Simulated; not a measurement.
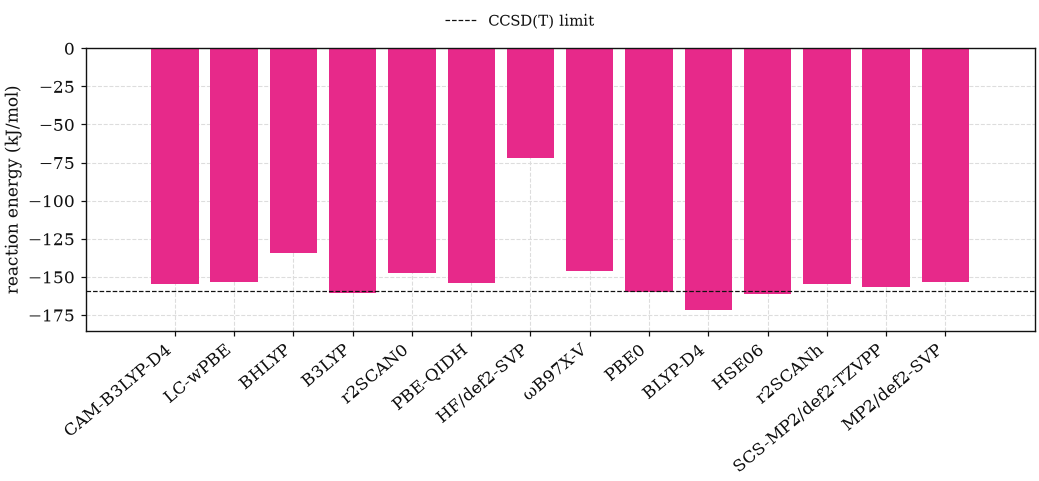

Electronic reaction energy of CH₆GeSe ([CH3][GeH2][SeH]) + HO ([OH]) [doublet] → CH₅GeSe ([CH3][GeH][SeH]) [doublet] + H₂O (O) (SMILES in brackets) at several levels (functionals in def2-TZVPP unless a basis is named), isolated molecules at PBE0-D4 triple-zeta geometries, minima by their frequencies, no zero-point or thermal terms. The line is frozen-core CCSD(T) at the basis limit (MP2 extrapolated from triple and quadruple zeta, plus CCSD(T) less MP2 in a smaller set). PBE-QIDH holds a correlation term that converges slowly with the basis, so part of the distance to the limit is basis error. No dispersion term is added to LC-wPBE, BHLYP, B3LYP, r2SCAN0, PBE-QIDH, PBE0, HSE06 and r2SCANh. The distance of HF/def2-SVP, SCS-MP2/def2-TZVPP and MP2/def2-SVP to the limit includes basis error. The limit lies 9.6 kJ/mol from CCSD(T)/def2-TZVPP, so the line itself is uncertain by a part of that.

Question: Which level comes closest to the line (CCSD(T) limit), and which misses most?

Answer: Closest PBE0 (−160.2 kJ/mol), against −159.1 kJ/mol; farthest HF/def2-SVP (−72.1 kJ/mol).

Question: Give the values.

Answer:
```csv
level,kJ/mol,less CCSD(T) limit
CAM-B3LYP-D4,−154.6,4.5
LC-wPBE,−153.0,6.0
BHLYP,−134.3,24.8
B3LYP,−160.5,−1.4
r2SCAN0,−147.7,11.4
PBE-QIDH,−154.1,5.0
HF/def2-SVP,−72.1,87.0
ωB97X-V,−146.4,12.7
PBE0,−160.2,−1.1
BLYP-D4,−171.8,−12.7
HSE06,−161.4,−2.3
r2SCANh,−154.6,4.4
SCS-MP2/def2-TZVPP,−156.4,2.7
MP2/def2-SVP,−153.5,5.6
CCSD(T) limit,−159.1,0.0
```

Caveats: no scalar relativity up to krypton; outer-core shells are correlated without core-valence functions, which makes the correlated values less sure.
